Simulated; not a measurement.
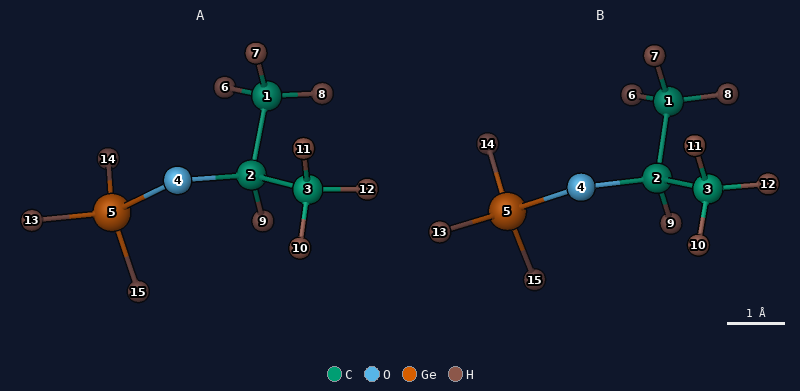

Two geometries of C$_{3}$H$_{10}$GeO (coarse preliminary run), drawn at one scale. One is the start of a relaxation, the other its converged end. Style: ball-and-stick. Shown at a tilt.

All numbers below come from RKS PBE-D4/def2-SVP. Set-up: force threshold 0.03 eV/Å; at most 200 steps.

**Which of the two is the end point?**

Structure B is the relaxed one. The start comes from a force field. After 11 accepted moves (12 points after the start) the energy has fallen by 38.2 kJ/mol. Largest force component: 3.1 eV/Å at the start, 0.023 eV/Å at the end. The line search rejected the trial step at point 11 of the run, counted from 0. The forces were under the threshold at step 6 (counted from 0), but the run went on from there. H14 moves most after the best rigid fit: 0.52 Å. By element the largest moves are H 0.52 Å, O 0.23 Å, C 0.16 Å, Ge 0.09 Å. Among the contacts that change: C1–H6 1.178 → 1.110 Å, C1–H8 1.069 → 1.109 Å, C3–H10 1.145 → 1.108 Å, O4–Ge5 1.838 → 1.804 Å. Among the angles between lasting bonds that change: C2–O4–Ge5 106.5° → 120.3°, O4–Ge5–H13 110.0° → 103.9°, C2–C1–H6 106.0° → 111.5°. The run took 24 s on 4 threads of Arm Neoverse V1 (shared host).
